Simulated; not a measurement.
# CH7AlSi: molecular dynamics

Aim: follow the molecule's vibrations and see whether its bonds hold. The start is relaxed first. Runs: 266 steps of 0.25 fs at constant energy (fourth-order Milne integrator), with velocities drawn for 300 K; 266 steps of 0.5 fs under a Langevin thermostat at 200 K; 266 steps of 1 fs under a Nosé-Hoover thermostat at 1000 K. SMILES of the start: [CH3][AlH][SiH3].

All numbers below are computed with an electronic-structure code (RKS PBE0/STO-3G).

**1. Starting point**

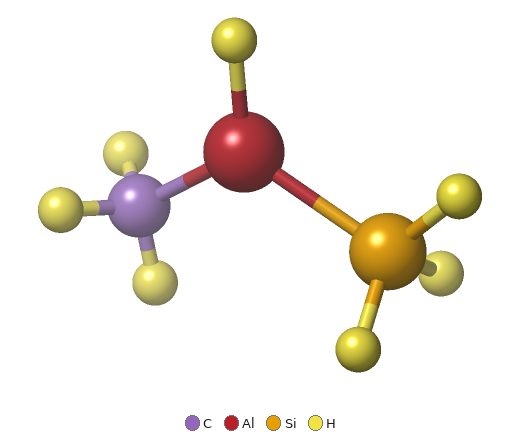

Start, viewed from a chosen angle; carbon purple, aluminium red, silicon amber, hydrogen yellow.

Coordinates:

```xyz
10

C    -1.3935    0.9128   -0.7493
Al    0.4222    0.2705   -0.6890
Si    1.0734   -1.0849    1.1019
H    -1.8597    0.6017   -1.6889
H    -1.9998    0.5880    0.1077
H    -1.4293    2.0828   -0.7643
H     1.4866    0.6463   -1.8431
H     0.3145   -2.2825    1.1455
H     0.9488   -0.3266    2.4166
H     2.5198   -1.4594    0.9659
```

**2. Preparing the start**

input.yaml reads:

```yaml
crystal:
  periodic: [false, false, false]
  atoms:
    - { symbol: C, position_ang: [-1.3935, 0.9128, -0.7493] }
    - { symbol: Al, position_ang: [0.4222, 0.2705, -0.689] }
    - { symbol: Si, position_ang: [1.0734, -1.0849, 1.1019] }
    - { symbol: H, position_ang: [-1.8597, 0.6017, -1.6889] }
    - { symbol: H, position_ang: [-1.9998, 0.588, 0.1077] }
    - { symbol: H, position_ang: [-1.4293, 2.0828, -0.7643] }
    - { symbol: H, position_ang: [1.4866, 0.6463, -1.8431] }
    - { symbol: H, position_ang: [0.3145, -2.2825, 1.1455] }
    - { symbol: H, position_ang: [0.9488, -0.3266, 2.4166] }
    - { symbol: H, position_ang: [2.5198, -1.4594, 0.9659] }
basis:
  gaussian: { orbitals: STO-3G }
hamiltonian:
  xc: pbe0
relax:
  f_tol: 0.02
  max_steps: 40
```

Command:

```
dft run input.yaml --threads 1 --pin off --max-ram 2048MiB --backend cpu --events-out ev --progress --plain --runs-dir out
```

Output:

```text
Warning: RAYON_NUM_THREADS=1 ignored (pool sized by the plan → 1); use --threads N
The last accepted step is kept in <dir> (removed where the run ends without a failure and the disk answers)
Engine: dft, aarch64-unknown-linux-gnu
Functional definition: PBE0
  parameter a = 0.25
  parameter kappa = 0.804
  parameter beta = 0.06672455060314922
  exchange = (1 - a)*pbe_x(kappa = kappa, mu = beta*pi^2/3) + a*exact_x
  correlation = pbe_c(beta = beta)
389 factors; integrals over basis functions are off by at most 9.4e-6 eV
mean field evaluation 1: about -15433.0314 eV, gradient 1.9e1 eV
mean field evaluation 2: about -15433.7598 eV, gradient 1.3e1 eV
mean field evaluation 4: about -15434.3570 eV, gradient 2.8e-1 eV
mean field evaluation 8: about -15434.3054 eV, gradient 8.4e-3 eV
mean field -15434.30536130 eV, -567.2002602798 hartree, gradient 9.7e-6 eV, S^2 0.000000; 0 other end points of the search recorded, 0 dependent functions left out
the calculation of the forces begins
reference -15434.30537897 eV, -567.2002609293 hartree; 20, 20 occupied and 10, 10 virtual orbitals, 389 factors
relax step   1: F+E_penalty+E_count = -15434.30536130 eV  Δ(F+E_penalty+E_count) = +0.000e0 eV  max|allowed force component| = 2.563e0 eV/Å  Δτ_max = 0.0000 Å  (20 SCF iters, accepted)
these checks for a lower state are left out or cut short: starts, cluster_reference, orbital_swaps, neighbouring_geometries, increment
389 factors; integrals over basis functions are off by at most 9.4e-6 eV
mean field evaluation 16: about -15434.6660 eV, gradient 1.0e-1 eV
mean field -15434.66603115 eV, -567.2135146524 hartree, gradient 1.6e-5 eV, S^2 0.000000; 0 other end points of the search recorded, 0 dependent functions left out
the calculation of the forces begins
reference -15434.66604856 eV, -567.2135152922 hartree; 20, 20 occupied and 10, 10 virtual orbitals, 389 factors
relax step   2: F+E_penalty+E_count = -15434.66603115 eV  Δ(F+E_penalty+E_count) = -3.607e-1 eV  max|allowed force component| = 6.791e-1 eV/Å  Δτ_max = 0.1930 Å  (23 SCF iters, accepted)
these checks for a lower state are left out or cut short: starts, cluster_reference, orbital_swaps, neighbouring_geometries, increment
389 factors; integrals over basis functions are off by at most 9.6e-6 eV
mean field -15434.71308358 eV, -567.2152437975 hartree, gradient 1.7e-5 eV, S^2 0.000000; 0 other end points of the search recorded, 0 dependent functions left out
the calculation of the forces begins
reference -15434.71310097 eV, -567.2152444365 hartree; 20, 20 occupied and 10, 10 virtual orbitals, 389 factors
relax step   3: F+E_penalty+E_count = -15434.71308358 eV  Δ(F+E_penalty+E_count) = -4.705e-2 eV  max|allowed force component| = 1.842e-1 eV/Å  Δτ_max = 0.0730 Å  (22 SCF iters, accepted)
these checks for a lower state are left out or cut short: starts, cluster_reference, orbital_swaps, neighbouring_geometries, increment
389 factors; integrals over basis functions are off by at most 9.5e-6 eV
mean field evaluation 32: about -15434.7145 eV, gradient 5.9e-6 eV
mean field -15434.71449944 eV, -567.2152958292 hartree, gradient 5.9e-6 eV, S^2 0.000000; 0 other end points of the search recorded, 0 dependent functions left out
the calculation of the forces begins
reference -15434.71451684 eV, -567.2152964687 hartree; 20, 20 occupied and 10, 10 virtual orbitals, 389 factors
relax step   4: F+E_penalty+E_count = -15434.71449944 eV  Δ(F+E_penalty+E_count) = -1.416e-3 eV  max|allowed force component| = 1.827e-2 eV/Å  Δτ_max = 0.0086 Å  (19 SCF iters, accepted)
389 factors; integrals over basis functions are off by at most 9.5e-6 eV
mean field -15434.71449944 eV, -567.2152958292 hartree, gradient 5.9e-6 eV, S^2 0.000000; 1 other end points of the search recorded, 0 dependent functions left out
the calculation of the forces begins
reference -15434.71451684 eV, -567.2152964687 hartree; 20, 20 occupied and 10, 10 virtual orbitals, 389 factors
Total energy: -15434.71451684 eV, -567.2152964687 hartree
Atom 0 at    -1.369966     0.932938    -0.766539 Å, force     0.018267     0.018227     0.004314 eV/Å
Atom 1 at     0.420921     0.272354    -0.667406 Å, force    -0.005458    -0.004698    -0.006864 eV/Å
Atom 2 at     1.109227    -1.048413     1.076254 Å, force     0.003043     0.007812     0.001274 eV/Å
Atom 3 at    -1.859014     0.618943    -1.695456 Å, force     0.004053    -0.003937     0.002306 eV/Å
Atom 4 at    -2.010674     0.610237     0.058944 Å, force    -0.001861    -0.002325    -0.000279 eV/Å
Atom 5 at    -1.382895     2.029103    -0.772846 Å, force    -0.005163    -0.015366     0.000751 eV/Å
Atom 6 at     1.367277     0.652373    -1.770530 Å, force    -0.001789    -0.001393     0.001919 eV/Å
Atom 7 at     0.342942    -2.270449     1.188823 Å, force     0.002942     0.010290     0.002523 eV/Å
Atom 8 at     0.972479    -0.387060     2.355957 Å, force     0.001865    -0.014998    -0.005676 eV/Å
Atom 9 at     2.492703    -1.461326     0.995800 Å, force    -0.015899     0.006389    -0.000268 eV/Å
Dipole moment:    -0.037276     0.089826    -0.126212 e Å
```

It took 7.5 s on 1 thread of Arm Neoverse V1, shared host; peak memory 0.12 GiB.

Step by step:

| step | energy from step 1 (eV) | largest force component (eV/Å) |
| --- | --- | --- |
| 1 | 0.0000 | 2.5630 |
| 2 | -0.3607 | 0.6791 |
| 3 | -0.4077 | 0.1842 |
| 4 | -0.4091 | 0.0183 |

Step 1 is the start.

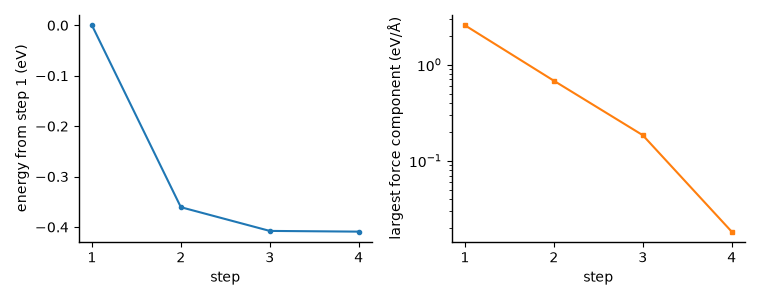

How energy and force went from step to step.

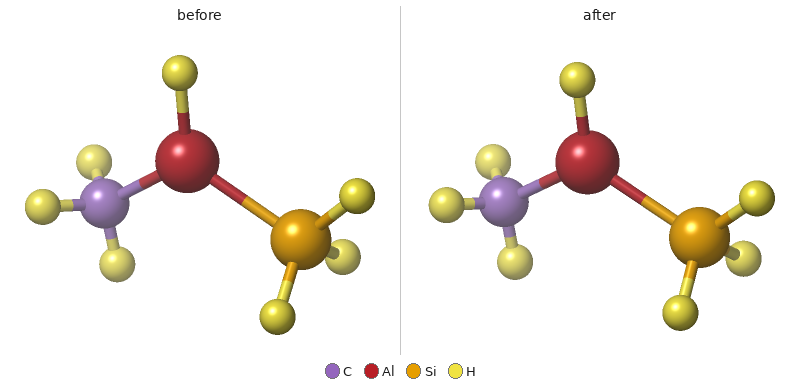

The structure before (left) and after (right), drawn at the same scale.

After: Bond lengths: C1–Al2 1.911 Å, Al2–Si3 2.293 Å, C1–H4 1.096 Å, C1–H5 1.094 Å, C1–H6 1.096 Å, Al2–H7 1.502 Å, Si3–H8 1.447 Å, Si3–H9 1.447 Å, Si3–H10 1.446 Å. Angles (14 of 15 angles, heavy atoms first): C1–Al2–Si3 121.3°, C1–Al2–H7 117.7°, Si3–Al2–H7 121.0°, Al2–C1–H4 111.3°, Al2–C1–H5 114.1°, Al2–C1–H6 110.9°, Al2–Si3–H8 112.7°, Al2–Si3–H9 112.4°, Al2–Si3–H10 114.2°, H4–C1–H5 107.1°, H4–C1–H6 106.0°, H5–C1–H6 107.0°, H8–Si3–H9 105.5°, H8–Si3–H10 105.7°.

**3. Run 1**

266 steps of 0.25 fs at constant energy (fourth-order milne integrator), with velocities drawn for 300 K, from the relaxed start.

input.yaml reads:

```yaml
crystal:
  periodic: [false, false, false]
  atoms:
    - { symbol: C, position_ang: [-1.369966, 0.932938, -0.766539] }
    - { symbol: Al, position_ang: [0.420921, 0.272354, -0.667406] }
    - { symbol: Si, position_ang: [1.109227, -1.048413, 1.076254] }
    - { symbol: H, position_ang: [-1.859014, 0.618943, -1.695456] }
    - { symbol: H, position_ang: [-2.010674, 0.610237, 0.058944] }
    - { symbol: H, position_ang: [-1.382895, 2.029103, -0.772846] }
    - { symbol: H, position_ang: [1.367277, 0.652373, -1.77053] }
    - { symbol: H, position_ang: [0.342942, -2.270449, 1.188823] }
    - { symbol: H, position_ang: [0.972479, -0.38706, 2.355957] }
    - { symbol: H, position_ang: [2.492703, -1.461326, 0.9958] }
basis:
  gaussian: { orbitals: STO-3G }
hamiltonian:
  xc: pbe0
md:
  timestep: 0.25
  n_steps: 266
  ensemble: nve_milne
  temperature: 300.0
  initial_velocities: maxwell_boltzmann
  seed: 373479
```

Command:

```
dft run input.yaml --threads 1 --pin off --max-ram 2048MiB --backend cpu --events-out ev --progress --plain --runs-dir out
```

Output, shortened:

```text
Warning: RAYON_NUM_THREADS=1 ignored (pool sized by the plan → 1); use --threads N
[...]
Functional definition: PBE0
[...]
391 factors; integrals over basis functions are off by at most 9.5e-6 eV
[...]
mean field -15434.71449974 eV, -567.2152958402 hartree, gradient 5.5e-5 eV, S^2 0.000000; 0 other end points of the search recorded, 0 dependent functions left out
[...]
reference -15434.71451714 eV, -567.2152964795 hartree; 20, 20 occupied and 10, 10 virtual orbitals, 391 factors
[...]
md step    60: t =    15.00 fs  T =   156.7 K  F+E_penalty+E_count = -15434.56627281 eV  E_kin = 0.161996 eV  conserved = -15434.40427707 eV  (18 SCF iters)
[...]
md step    78: t =    19.50 fs  T =   220.7 K  F+E_penalty+E_count = -15434.63246804 eV  E_kin = 0.228188 eV  conserved = -15434.40427968 eV  (18 SCF iters)
md step    79: t =    19.75 fs  T =   217.9 K  F+E_penalty+E_count = -15434.62965359 eV  E_kin = 0.225376 eV  conserved = -15434.40427729 eV  (18 SCF iters)
```

**4. The log goes on: dynamics from the start**

The log, continued, shortened:

```text
md step    80: t =    20.00 fs  T =   211.6 K  F+E_penalty+E_count = -15434.62308735 eV  E_kin = 0.218810 eV  conserved = -15434.40427757 eV  (18 SCF iters)
[...]
md step   106: t =    26.50 fs  T =   188.8 K  F+E_penalty+E_count = -15434.59947262 eV  E_kin = 0.195192 eV  conserved = -15434.40428013 eV  (18 SCF iters)
[...]
md step   132: t =    33.00 fs  T =    92.7 K  F+E_penalty+E_count = -15434.50009531 eV  E_kin = 0.095818 eV  conserved = -15434.40427760 eV  (15 SCF iters)
[...]
md step   158: t =    39.50 fs  T =   179.9 K  F+E_penalty+E_count = -15434.59032670 eV  E_kin = 0.186049 eV  conserved = -15434.40427814 eV  (18 SCF iters)
[...]
md step   182: t =    45.50 fs  T =   214.3 K  F+E_penalty+E_count = -15434.62591853 eV  E_kin = 0.221640 eV  conserved = -15434.40427816 eV  (18 SCF iters)
md step   183: t =    45.75 fs  T =   204.8 K  F+E_penalty+E_count = -15434.61604551 eV  E_kin = 0.211770 eV  conserved = -15434.40427512 eV  (18 SCF iters)
```

**5. The output, continued: dynamics from the start**

Output, continued, shortened:

```text
md step   184: t =    46.00 fs  T =   193.4 K  F+E_penalty+E_count = -15434.60424542 eV  E_kin = 0.199965 eV  conserved = -15434.40428038 eV  (18 SCF iters)
[...]
md step   204: t =    51.00 fs  T =   168.8 K  F+E_penalty+E_count = -15434.57879565 eV  E_kin = 0.174514 eV  conserved = -15434.40428130 eV  (18 SCF iters)
[...]
Atom 6 at     1.454862     0.882825    -1.547849 Å, force    -0.010501     0.054539    -0.026080 eV/Å
Atom 7 at     0.055913    -1.783342     1.725561 Å, force    -0.192438     0.237609     0.268655 eV/Å
Atom 8 at     1.890244    -0.433944     2.039731 Å, force     0.819839     0.569602     1.085473 eV/Å
Atom 9 at     1.879850    -2.179083     0.557440 Å, force     0.428804     0.024671    -0.164844 eV/Å
Dipole moment:    -0.038333     0.129179    -0.087085 e Å
```

It took 5.8 min on 1 thread of Arm Neoverse V1, shared host; peak memory 0.087 GiB.

**6. The trajectory**

The trajectory, every 11 steps (energies from step 0):

| time (fs) | T (K) | potential energy change (meV/atom) | total energy change (meV/atom) |
| --- | --- | --- | --- |
| 0.0 | 300 | 0.0 | 0.00 |
| 2.8 | 133 | 17.3 | 0.00 |
| 5.5 | 203 | 10.0 | 0.00 |
| 8.2 | 109 | 19.8 | 0.00 |
| 11.0 | 177 | 12.7 | 0.00 |
| 13.8 | 154 | 15.1 | 0.00 |
| 16.5 | 149 | 15.6 | 0.00 |
| 19.2 | 220 | 8.3 | 0.00 |
| 22.0 | 116 | 19.1 | 0.00 |
| 24.8 | 231 | 7.1 | 0.00 |
| 27.5 | 140 | 16.5 | 0.00 |
| 30.2 | 239 | 6.3 | 0.00 |
| 33.0 | 93 | 21.4 | 0.00 |
| 35.8 | 157 | 14.8 | 0.00 |
| 38.5 | 163 | 14.1 | 0.00 |
| 41.2 | 171 | 13.3 | 0.00 |
| 44.0 | 217 | 8.5 | 0.00 |
| 46.8 | 157 | 14.8 | 0.00 |
| 49.5 | 208 | 9.5 | 0.00 |
| 52.2 | 90 | 21.7 | 0.00 |
| 55.0 | 212 | 9.1 | 0.00 |
| 57.8 | 140 | 16.5 | 0.00 |
| 60.5 | 172 | 13.2 | 0.00 |
| 63.2 | 143 | 16.2 | 0.00 |
| 66.0 | 194 | 10.9 | 0.00 |
| 66.5 | 197 | 10.6 | 0.00 |

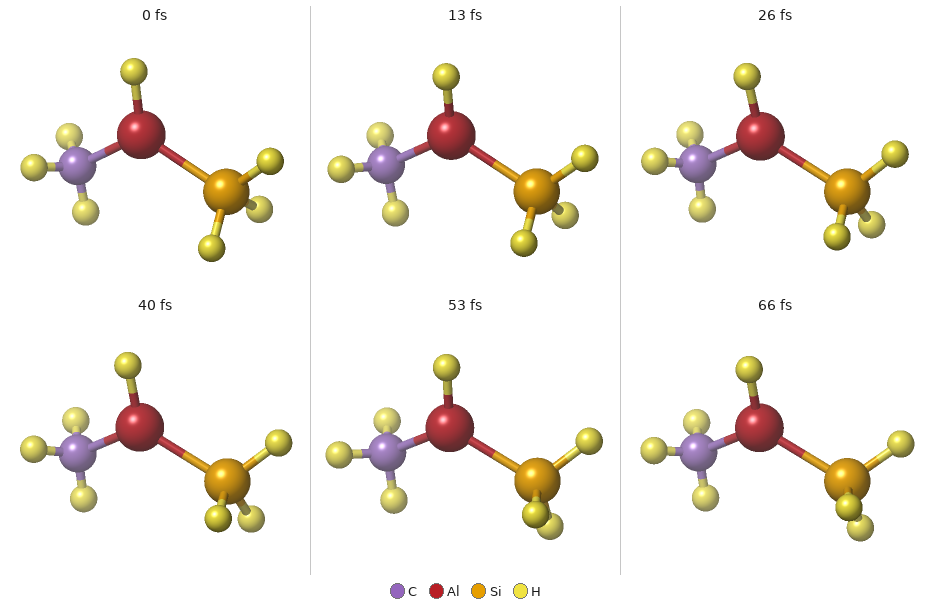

The system at six times, viewed from a chosen angle. Sticks join atoms within a bonding distance in each frame.

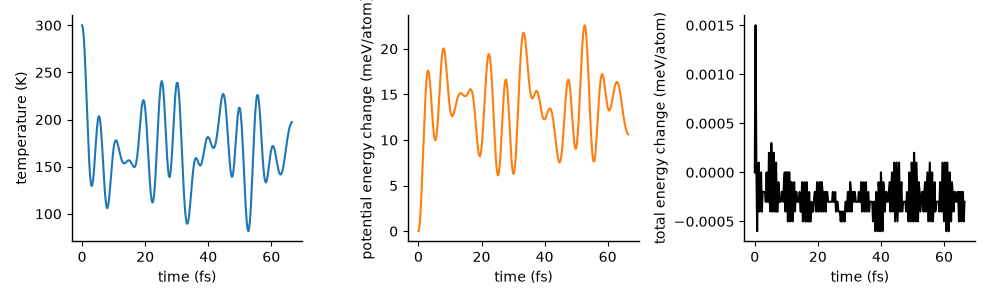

Traces against time; each panel has its own scale.

**7. Snapshots as a file**

Extended XYZ, with forces in eV/Å:

```xyz
10
time_fs=8.2 T=109 dE=0.1979
C    -1.391    0.944   -0.790    1.100   -1.205    0.041
Al    0.419    0.270   -0.658    0.087    0.443   -0.257
Si    1.118   -1.049    1.074    0.051    0.281    1.175
H    -1.919    0.636   -1.670   -0.215   -0.546   -1.007
H    -1.992    0.597    0.026   -0.501   -0.162    0.865
H    -1.454    2.002   -0.813    0.167    1.589    0.213
H     1.504    0.686   -1.633   -0.419    0.006    0.003
H     0.325   -2.247    1.208   -0.321    0.085    0.247
H     1.090   -0.301    2.391    0.021   -0.906   -1.262
H     2.437   -1.638    0.941    0.028    0.414   -0.018
10
time_fs=16.5 T=149 dE=0.1556
C    -1.404    0.941   -0.812    1.664   -1.270    0.737
Al    0.417    0.276   -0.651   -0.463    0.350    0.365
Si    1.124   -1.056    1.076   -0.610   -0.762   -1.214
H    -1.865    0.570   -1.710   -0.513    0.004   -0.634
H    -1.989    0.638    0.039   -0.559   -0.465    0.400
H    -1.419    2.004   -0.785   -0.005    1.377   -0.460
H     1.480    0.752   -1.577    0.079    0.134   -0.414
H     0.189   -2.134    1.343    0.239   -0.072   -0.073
H     1.204   -0.389    2.295    0.124    0.882    1.332
H     2.431   -1.624    0.870    0.046   -0.178   -0.040
10
time_fs=25.0 T=238 dE=0.0637
C    -1.378    0.917   -0.813   -0.752   -0.116   -0.588
Al    0.410    0.292   -0.640    0.281    0.126   -0.062
Si    1.122   -1.067    1.075   -0.151    0.205    0.033
H    -1.866    0.599   -1.752    0.364   -0.262    0.212
H    -2.076    0.613   -0.015    0.301    0.389   -0.082
H    -1.378    2.009   -0.924   -0.064    0.007    0.525
H     1.381    0.843   -1.661   -0.080   -0.185    0.159
H     0.155   -2.079    1.459    0.256   -0.088   -0.188
H     1.339   -0.341    2.307    0.018    0.139   -0.054
H     2.403   -1.679    0.789   -0.173   -0.214    0.043
10
time_fs=33.2 T=89 dE=0.2177
C    -1.370    0.895   -0.829   -1.588    1.178    0.120
Al    0.407    0.310   -0.627    0.408   -0.301    0.048
Si    1.118   -1.071    1.075    0.798    0.839    0.715
H    -1.774    0.497   -1.803    0.189    0.648    1.050
H    -2.114    0.685   -0.016    0.754   -0.251   -0.838
H    -1.365    2.027   -0.879   -0.031   -1.329   -0.398
H     1.294    0.854   -1.717    0.192   -0.159    0.185
H     0.215   -2.109    1.496   -0.355    0.132    0.189
H     1.494   -0.225    2.274   -0.417   -1.034   -1.103
H     2.295   -1.847    0.729    0.049    0.278    0.034
10
time_fs=41.5 T=170 dE=0.1344
C    -1.385    0.895   -0.836   -0.481    0.521   -0.664
Al    0.411    0.321   -0.614   -0.039   -0.379    0.088
Si    1.121   -1.073    1.071   -0.546   -0.668   -1.233
H    -1.761    0.480   -1.803    0.152    0.231    0.725
H    -2.092    0.570   -0.039    0.398    0.643   -0.574
H    -1.389    2.015   -0.992   -0.379   -1.265    0.550
H     1.337    0.784   -1.686    0.299    0.079   -0.088
H     0.149   -2.010    1.592   -0.077    0.149   -0.012
H     1.572   -0.319    2.152    0.487    0.740    1.273
H     2.232   -1.897    0.679    0.186   -0.049   -0.065
10
time_fs=50.0 T=212 dE=0.0908
C    -1.397    0.891   -0.859   -0.281    0.558    0.403
Al    0.417    0.325   -0.601    0.276    0.180   -0.391
Si    1.123   -1.075    1.061   -0.225    0.109    0.411
H    -1.802    0.448   -1.767   -0.067   -0.110   -0.363
H    -2.085    0.605   -0.062    0.068   -0.368    0.226
H    -1.569    1.978   -0.948    0.508   -0.253   -0.210
H     1.479    0.720   -1.612   -0.369    0.066    0.165
H     0.040   -1.829    1.681    0.366   -0.190   -0.289
H     1.690   -0.373    2.189    0.059    0.187   -0.030
H     2.205   -1.937    0.620   -0.336   -0.180    0.078
10
time_fs=58.2 T=133 dE=0.1724
C    -1.421    0.886   -0.872    2.198   -0.569    0.653
Al    0.424    0.332   -0.595   -0.437    0.225   -0.316
Si    1.123   -1.072    1.060    0.656    0.506    1.205
H    -1.808    0.432   -1.750   -0.540   -0.598   -1.275
H    -2.010    0.543   -0.053   -0.887   -0.171    0.903
H    -1.539    1.944   -0.977   -0.103    1.029   -0.025
H     1.509    0.741   -1.539   -0.041    0.246   -0.229
H     0.044   -1.804    1.669   -0.110   -0.090    0.201
H     1.836   -0.355    2.187   -0.716   -0.742   -1.146
H     2.038   -2.095    0.588   -0.021    0.165    0.027
10
time_fs=66.5 T=197 dE=0.1062
C    -1.408    0.858   -0.870    1.068   -0.721    0.328
Al    0.426    0.344   -0.597   -0.196    0.026   -0.179
Si    1.121   -1.071    1.067   -1.133   -0.843   -1.143
H    -1.823    0.431   -1.766   -0.202   -0.417   -0.686
H    -2.048    0.562   -0.058   -0.468   -0.123    0.551
H    -1.488    1.916   -0.988   -0.115    1.191   -0.034
H     1.455    0.883   -1.548   -0.011    0.054   -0.026
H     0.056   -1.783    1.726   -0.192    0.238    0.269
H     1.890   -0.434    2.040    0.820    0.570    1.085
H     1.880   -2.179    0.557    0.429    0.025   -0.165
```

On run 1: The temperature starts at 300 K and averages 165 K in the second half, where it ranges from 82 to 227 K. About half is expected from a start at a minimum: kinetic energy passes into potential energy until both shares match. The total energy strays from its start by at most 0.00 meV/atom, under 0.1 % of the mean kinetic energy, so a step of 0.25 fs is short enough over this time. No bond forms or breaks.

**8. Run 2**

266 steps of 0.5 fs under a Langevin thermostat at 200 K, from the relaxed start.

Edit input.yaml of step 3 so:

```diff
@@ -18,7 +18,8 @@
 md:
-  timestep: 0.25
+  timestep: 0.5
   n_steps: 266
-  ensemble: nve_milne
-  temperature: 300.0
+  ensemble: nvt_langevin
+  temperature: 200.0
   initial_velocities: maxwell_boltzmann
-  seed: 373479
+  seed: 913265
+  friction: 0.01
```

Command:

```
dft run input.yaml --threads 1 --pin off --max-ram 2048MiB --backend cpu --events-out ev --progress --plain --runs-dir out
```

Output, shortened:

```text
Warning: RAYON_NUM_THREADS=1 ignored (pool sized by the plan → 1); use --threads N
[...]
Functional definition: PBE0
[...]
391 factors; integrals over basis functions are off by at most 9.5e-6 eV
[...]
mean field -15434.71449974 eV, -567.2152958402 hartree, gradient 5.5e-5 eV, S^2 0.000000; 0 other end points of the search recorded, 0 dependent functions left out
[...]
reference -15434.71451714 eV, -567.2152964795 hartree; 20, 20 occupied and 10, 10 virtual orbitals, 391 factors
[...]
md step    96: t =    48.00 fs  T =   169.4 K  F+E_penalty+E_count = -15434.60780131 eV  E_kin = 0.218949 eV  (23 SCF iters)
[...]
md step   128: t =    64.00 fs  T =   135.7 K  F+E_penalty+E_count = -15434.59269178 eV  E_kin = 0.175397 eV  (18 SCF iters)
md step   129: t =    64.50 fs  T =   149.4 K  F+E_penalty+E_count = -15434.60489089 eV  E_kin = 0.193062 eV  (18 SCF iters)
md step   130: t =    65.00 fs  T =   152.1 K  F+E_penalty+E_count = -15434.61288696 eV  E_kin = 0.196624 eV  (18 SCF iters)
```

**9. The output, continued: dynamics from the start**

Output, continued, shortened:

```text
md step   131: t =    65.50 fs  T =   144.2 K  F+E_penalty+E_count = -15434.61419024 eV  E_kin = 0.186438 eV  (18 SCF iters)
[...]
md step   165: t =    82.50 fs  T =   121.3 K  F+E_penalty+E_count = -15434.52905685 eV  E_kin = 0.156849 eV  (21 SCF iters)
[...]
md step   199: t =    99.50 fs  T =   184.3 K  F+E_penalty+E_count = -15434.50186697 eV  E_kin = 0.238231 eV  (23 SCF iters)
[...]
Atom 6 at     1.398663     0.652898    -1.762509 Å, force     1.039646     0.161219    -1.104083 eV/Å
Atom 7 at     0.069363    -0.775894     2.217035 Å, force     0.781266     0.089058    -0.602206 eV/Å
Atom 8 at     2.216282     0.166481     1.749268 Å, force    -0.625814    -0.701353    -0.154625 eV/Å
Atom 9 at     1.645402    -1.999514     1.051276 Å, force     0.395656    -0.701439    -0.089803 eV/Å
Dipole moment:    -0.025314    -0.029964    -0.140502 e Å
```

Wall time 6.2 min (1 thread of Arm Neoverse V1, shared host); peak memory 0.086 GiB.

(Continued in part 2 of 2.)
